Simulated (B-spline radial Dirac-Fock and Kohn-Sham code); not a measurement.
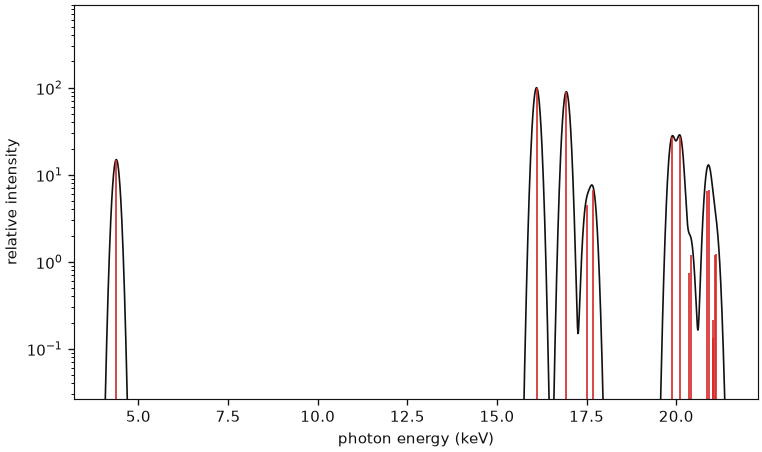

X-ray emission lines that fill an L1 (2s) hole, broadened by a Gaussian of 200 eV full width, as by a silicon detector, on a logarithmic intensity axis. Multiplet splitting by the open shell is left out. It refers to protactinium in charge state +3 (Pa³⁺) in the configuration [Rn] 5f2. Computed with a B-spline radial atomic code: independent-particle rates on relativistic LDA orbitals of the hole state (multipoles to L = 3), energies from Dirac–Fock ΔSCF. Widths ruled by Coster–Kronig decay come out up to twice the measured ones in this model.

> How far apart are L1-M2 (Lβ4) and L1-M3 (Lβ3), and what is their intensity ratio?

830 eV apart, with L1-M3 at 0.90 of the intensity of L1-M2.

> What multipole carries the L1-M5 line?

E2; it is forbidden as an electric dipole and holds 2.3 % of the emission.

> What are the natural width, lifetime and fluorescence yield of the L1 hole?

Width 16.2 eV, lifetime 0.0406 fs, fluorescence yield 0.143.
